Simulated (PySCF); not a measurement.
# InH4O4−: NMR shieldings

Wanted: NMR shieldings for InH4O4− (`[OH][In-]([OH])([OH])[OH]`).

Computed with PySCF 2.14.0 and routines of our own; the level stands in each step. Atoms count from 0.

## 1. The system as given

9 atoms, charge -1, multiplicity 1; geometry from: GFN2-xTB.

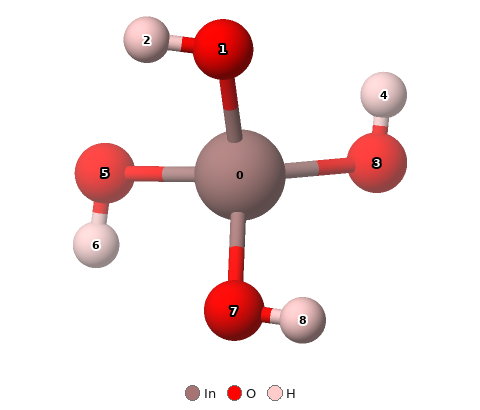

The starting geometry (indium brown, oxygen red, hydrogen pink); sticks join atoms by distance alone.

## 2. Geometry optimisation at PBE0-D3(BJ)/def2-SVP

Job settings and geometry (Å):

```
{"job": {"xc": "PBE0", "basis": "def2-SVP", "d3": "d3bj", "grid": 1, "maxiter": 30, "shake": 0.03, "kind": "geom"}, "charge": -1, "multiplicity": 1}
In     0.065310    -0.070090     0.007390
O      0.023730     0.081190     1.995630
H     -0.803270     0.597980     2.167560
O      2.020060    -0.112650    -0.602170
H      2.370320     0.258220     0.113150
O     -1.025130     1.637230    -0.633990
H     -1.395650     1.294830    -1.424980
O     -0.892370    -1.565550    -0.809900
H     -0.230260    -2.190600    -0.838330
```

Command:

```bash
$ OMP_NUM_THREADS=1 python heavy_run.py task.json out
```

This one command runs all jobs of the session in turn.

The program printed:

```text
step   0  E = -492.96208614  max force = 0.093823
step   1  E = -492.98329374  max force = 0.008785
step   2  E = -492.98425175  max force = 0.002403
step   3  E = -492.98438541  max force = 0.002478
step   4  E = -492.98442857  max force = 0.000994
step   5  E = -492.98444280  max force = 0.000329
optimisation converged
```

Run time: 24 s. Hardware: 1 thread of Arm Neoverse V2, shared host; peak memory 0.4 GiB.

The steps of the relaxation:

```tsv
step	energy from step 0 (eV)	largest force component (eV/Å)
0	0.0000	4.8246
1	-0.5771	0.4517
2	-0.6032	0.1236
3	-0.6068	0.1274
4	-0.6080	0.0511
5	-0.6084	0.0169
```

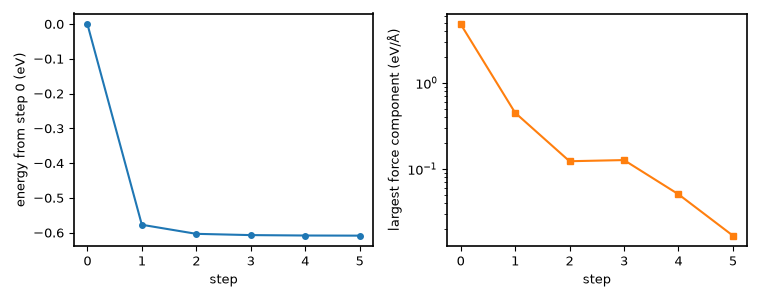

Energy and largest force along the relaxation.

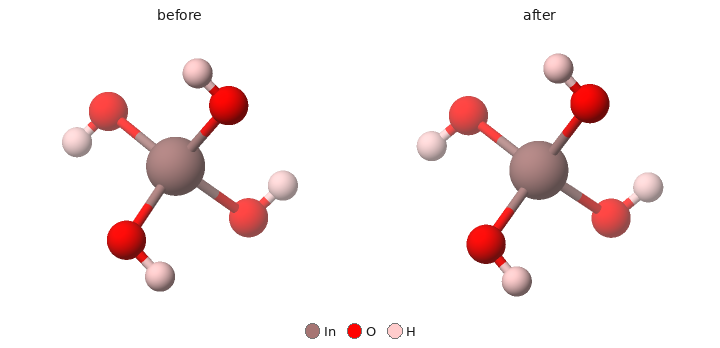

The geometry before (left) and after (right).

Close pairs (by a distance rule), those that changed most:

```tsv
bond	before (Å)	after (Å)	change (Å)
In0–O7	1.955	2.061	+0.106
O3–H4	0.879	0.963	+0.085
In0–O1	1.994	2.062	+0.068
In0–O5	2.125	2.062	-0.063
O7–H8	0.911	0.963	+0.052
O1–H2	0.990	0.964	-0.026
O5–H6	0.938	0.963	+0.025
In0–O3	2.048	2.061	+0.013
```

The next job starts from the end point, and lists it.

```tsv
at the end point	value
point group (found at 0.08 Å tolerance)	C2
rotational constants (GHz, main isotopes)	2.687, 2.651, 2.348
```

## 3. NMR shieldings: PBE0/pcSseg-1 In:us-x2c-TZVPall-2c, spin–orbit

Job settings and geometry (Å):

```
{"job": {"kind": "hnmr", "xc": "PBE0", "basis": {"default": "pcSseg-1", "In": "us-x2c-TZVPall-2c"}, "rel": "so"}, "charge": -1, "multiplicity": 1}
In     0.022426    -0.001754    -0.014314
O      0.011935     0.090188     2.045972
H     -0.778749     0.594195     2.268773
O      2.007855    -0.088121    -0.561620
H      2.486857     0.330570     0.161838
O     -1.046718     1.630902    -0.679137
H     -1.452541     1.350201    -1.506518
O     -0.898667    -1.647127    -0.845785
H     -0.219658    -2.328494    -0.894849
```

Level: PBE0/pcSseg-1 In:us-x2c-TZVPall-2c GIAO NMR shielding, X2C with spin-orbit coupling, screened-nuclear two-electron part, Gaussian nuclei, gas phase.

The program printed:

```text
spin-free SCF
coarse grid: 38696 points
cycle   1  E = -6183.4828546186  dE =  2.800e-02  |g| = 1.581e+00  |ddm| = 2.396e+02
cycle   2  E = -6182.6072125945  dE =  8.756e-01  |g| = 2.649e+00  |ddm| = 2.628e+00
cycle   3  E = -6183.9334881621  dE = -1.326e+00  |g| = 1.298e-01  |ddm| = 1.821e+00
cycle   4  E = -6183.9357926006  dE = -2.304e-03  |g| = 6.324e-02  |ddm| = 1.521e-01
cycle   5  E = -6183.9361525093  dE = -3.599e-04  |g| = 9.481e-03  |ddm| = 4.250e-02
cycle   6  E = -6183.9361650840  dE = -1.257e-05  |g| = 1.908e-03  |ddm| = 8.293e-03
cycle   7  E = -6183.9361652187  dE = -1.347e-07  |g| = 1.649e-03  |ddm| = 2.021e-03
final grid: 80368 points
cycle   8  E = -6183.9348693949  dE =  6.860e-07  |g| = 3.332e-03  |ddm| = 2.910e-03
cycle   9  E = -6183.9348649070  dE =  4.488e-06  |g| = 5.879e-03  |ddm| = 5.361e-03
cycle  10  E = -6183.9348711543  dE = -6.247e-06  |g| = 1.883e-04  |ddm| = 3.609e-03
cycle  11  E = -6183.9348711601  dE = -5.786e-09  |g| = 6.009e-05  |ddm| = 1.267e-04
converged SCF energy = -6183.9348711601
two-component SCF
cycle   1  E = -6183.3637747438  dE = -6.183e+03  |FDS-SDF| = 4.098e+01
cycle   2  E = -6184.6581326638  dE = -1.294e+00  |FDS-SDF| = 3.003e-01
cycle   3  E = -6184.6585007158  dE = -3.681e-04  |FDS-SDF| = 7.737e-03
cycle   4  E = -6184.6585029554  dE = -2.240e-06  |FDS-SDF| = 3.639e-03
cycle   5  E = -6184.6585034459  dE = -4.905e-07  |FDS-SDF| = 1.267e-03
cycle   6  E = -6184.6585036117  dE = -1.658e-07  |FDS-SDF| = 4.006e-04
cycle   7  E = -6184.6585036408  dE = -2.913e-08  |FDS-SDF| = 1.058e-04
cycle   8  E = -6184.6585036432  dE = -2.355e-09  |FDS-SDF| = 1.898e-05
converged, E = -6184.6585036432

Field gradients (au) and densities at the nuclei (bohr^-3)
atom        Vxx        Vyy        Vzz        centre      nuclear mean
  0 In    -0.1700    -0.2512     0.4212     159532.213     158528.810
  1 O     -0.1570    -1.3170     1.4740        282.327        282.326
  2 H     -0.2343    -0.2631     0.4974          0.370          0.370
  3 O     -0.1567    -1.3171     1.4737        282.325        282.324
  4 H     -0.2349    -0.2636     0.4985          0.370          0.370
  5 O     -0.1576    -1.3187     1.4763        282.322        282.321
  6 H     -0.2350    -0.2637     0.4987          0.370          0.370
  7 O     -0.1612    -1.3184     1.4795        282.322        282.322
  8 H     -0.2353    -0.2643     0.4996          0.370          0.370
without picture change
  0 In                           0.4740                    321417.389

Core orbital energies (eV)
atom   shell        mean    spread
  0 In 1s       -27790.180   0.000
  0 In 2s        -4178.820   0.000
  0 In 3s         -798.227   0.000
  0 In 4s         -120.254   0.000
  0 In 2p1/2     -3893.501   0.000
  0 In 2p3/2     -3683.043   0.006
  0 In 3p1/2      -682.879   0.000
  0 In 3p3/2      -644.445   0.018
  0 In 4p1/2       -82.126   0.000
  0 In 4p3/2       -75.400   0.018
  0 In 3d3/2      -440.882   0.017
  0 In 3d5/2      -433.160   0.022
  0 In 4d3/2       -16.285   0.028
  0 In 4d5/2       -15.406   0.236

Shielding tensors (ppm)
atom      isotropic    diamagn.    paramagn.     s11        s22        s33       span
  0 In     3976.37     4623.21     -646.84    3935.29    3992.06    4001.75      66.46
  1 O       336.94      388.68      -51.74     318.95     335.20     356.66      37.71
  2 H        32.83       32.50        0.34      22.78      28.83      46.88      24.09
  3 O       337.43      388.51      -51.08     318.99     335.16     358.14      39.16
  4 H        32.83       32.45        0.38      22.78      28.85      46.86      24.07
  5 O       338.49      388.48      -50.00     320.54     336.56     358.36      37.82
  6 H        32.82       32.46        0.36      22.74      28.82      46.90      24.16
  7 O       337.82      388.45      -50.62     320.72     336.03     356.73      36.01
  8 H        32.83       32.46        0.38      22.80      28.68      47.02      24.22
```

It took 89 s on 1 thread of Arm Neoverse V2, shared host; peak memory 1.2 GiB.

From this job:

```tsv
quantity	value
energy from spin-orbit coupling	-0.7236 Eh
```

## 4. NMR shieldings: PBE0/pcSseg-1 In:us-x2c-TZVPall-2c, spin-free

The job, as its differences from that of step 3:

```diff
@@ -1,2 +1,2 @@
-{"job": {"kind": "hnmr", "xc": "PBE0", "basis": {"default": "pcSseg-1", "In": "us-x2c-TZVPall-2c"}, "rel": "so"}, "charge": -1, "multiplicity": 1}
+{"job": {"kind": "hnmr", "xc": "PBE0", "basis": {"default": "pcSseg-1", "In": "us-x2c-TZVPall-2c"}, "rel": "sf"}, "charge": -1, "multiplicity": 1}
 In     0.022426    -0.001754    -0.014314
```

Method: PBE0/pcSseg-1 In:us-x2c-TZVPall-2c GIAO NMR shielding, spin-free X2C, Gaussian nuclei, gas phase.

The program printed:

```text
spin-free SCF
coarse grid: 38696 points
cycle   1  E = -6183.4828546186  dE =  2.800e-02  |g| = 1.581e+00  |ddm| = 2.396e+02
cycle   2  E = -6182.6072125945  dE =  8.756e-01  |g| = 2.649e+00  |ddm| = 2.628e+00
cycle   3  E = -6183.9334881621  dE = -1.326e+00  |g| = 1.298e-01  |ddm| = 1.821e+00
cycle   4  E = -6183.9357926006  dE = -2.304e-03  |g| = 6.324e-02  |ddm| = 1.521e-01
cycle   5  E = -6183.9361525093  dE = -3.599e-04  |g| = 9.481e-03  |ddm| = 4.250e-02
cycle   6  E = -6183.9361650840  dE = -1.257e-05  |g| = 1.908e-03  |ddm| = 8.293e-03
cycle   7  E = -6183.9361652187  dE = -1.347e-07  |g| = 1.649e-03  |ddm| = 2.021e-03
final grid: 80368 points
cycle   8  E = -6183.9348693949  dE =  6.860e-07  |g| = 3.332e-03  |ddm| = 2.910e-03
cycle   9  E = -6183.9348649070  dE =  4.488e-06  |g| = 5.879e-03  |ddm| = 5.361e-03
cycle  10  E = -6183.9348711543  dE = -6.247e-06  |g| = 1.883e-04  |ddm| = 3.609e-03
cycle  11  E = -6183.9348711601  dE = -5.786e-09  |g| = 6.009e-05  |ddm| = 1.267e-04
converged SCF energy = -6183.9348711601
check of the scalar solution
cycle   1  E = -6183.9348711601  dE = -6.184e+03  |FDS-SDF| = 3.993e+00
cycle   2  E = -6183.9357284516  dE = -8.573e-04  |FDS-SDF| = 2.382e-03
cycle   3  E = -6183.9357284506  dE =  9.932e-10  |FDS-SDF| = 1.502e-04
cycle   4  E = -6183.9357284474  dE =  3.168e-09  |FDS-SDF| = 1.985e-04
cycle   5  E = -6183.9357284536  dE = -6.188e-09  |FDS-SDF| = 1.189e-05
converged, E = -6183.9357284536

Field gradients (au) and densities at the nuclei (bohr^-3)
atom        Vxx        Vyy        Vzz        centre      nuclear mean
  0 In    -0.1697    -0.2507     0.4204     159447.683     158444.280
  1 O     -0.1580    -1.3163     1.4743        282.326        282.326
  2 H     -0.2343    -0.2631     0.4974          0.370          0.370
  3 O     -0.1577    -1.3163     1.4740        282.324        282.324
  4 H     -0.2349    -0.2636     0.4985          0.370          0.370
  5 O     -0.1586    -1.3180     1.4766        282.322        282.321
  6 H     -0.2350    -0.2637     0.4987          0.370          0.370
  7 O     -0.1621    -1.3176     1.4798        282.322        282.321
  8 H     -0.2353    -0.2643     0.4996          0.370          0.370
without picture change
  0 In                           0.4738                    321427.770

Core orbital energies (eV)
atom   shell        mean    spread
  0 In 1s       -27791.537   0.000
  0 In 2s        -4179.083   0.000
  0 In 3s         -798.284   0.000
  0 In 4s         -120.261   0.000
  0 In 2p        -3750.794   0.009
  0 In 3p         -656.838   0.029
  0 In 4p          -77.560   0.029
  0 In 3d         -436.268   0.025
  0 In 4d          -15.755   0.360

Shielding tensors (ppm)
atom      isotropic    diamagn.    paramagn.     s11        s22        s33       span
  0 In     3160.97     4999.45    -1838.48    3126.28    3173.73    3182.90      56.62
  1 O       336.67      388.36      -51.69     320.28     332.96     356.76      36.48
  2 H        32.77       32.50        0.27      22.69      28.69      46.93      24.24
  3 O       337.18      388.18      -51.00     320.42     332.86     358.26      37.84
  4 H        32.77       32.46        0.31      22.69      28.71      46.91      24.22
  5 O       338.27      388.16      -49.90     321.99     334.23     358.58      36.59
  6 H        32.76       32.46        0.30      22.65      28.68      46.95      24.30
  7 O       337.61      388.13      -50.52     322.03     333.76     357.04      35.01
  8 H        32.77       32.47        0.31      22.70      28.54      47.08      24.38
```

Wall time 29 s (1 thread of Arm Neoverse V2, shared host); peak memory 1.1 GiB.

## 5. Shieldings side by side

```tsv
run	In0	O1	O3	O5	O7	H2	H8	time
step 3, PBE0/pcSseg-1 In:us-x2c-TZVPall-2c, spin–orbit	3976.4	336.9	337.4	338.5	337.8	32.8	32.8	89 s
step 4, PBE0/pcSseg-1 In:us-x2c-TZVPall-2c, spin-free	3161.0	336.7	337.2	338.3	337.6	32.8	32.8	29 s
```

## 6. Results

| quantity | value |
| --- | --- |
| point group | C2 |
| rotational constants (main isotopes) | 2.69, 2.65, 2.35 GHz |
| energy from spin-orbit coupling (step 3, PBE0/pcSseg-1 In:us-x2c-TZVPall-2c, spin–orbit) | -0.7236 Eh |
| shieldings (step 3, PBE0/pcSseg-1 In:us-x2c-TZVPall-2c, spin–orbit) | In0 3976.4, O1 336.9, O3 337.4, O5 338.5, O7 337.8 ppm |
| shieldings (step 4, PBE0/pcSseg-1 In:us-x2c-TZVPall-2c, spin-free) | In0 3161.0, O1 336.7, O3 337.2, O5 338.3, O7 337.6 ppm |

**Reading.** The start of the PBE0/def2-SVP relaxation was shaken at random by about 0.03 Å, so part of the energy gained, and of the first lengths quoted, undoes that. Over 5 steps the energy fell by 0.608 eV; of the close pairs, In0–O7 changed most, 1.955 to 2.061 Å. No frequency check was run at this level, so the end point may be a saddle. A contracted two-component basis is stiff near heavy nuclei, so the absolute shieldings of the heavy atoms from it are rough. In step 3, In0 has the widest tensor, 66 ppm. In0 moves most between the runs, by 815 ppm; the labels say what changes from run to run.
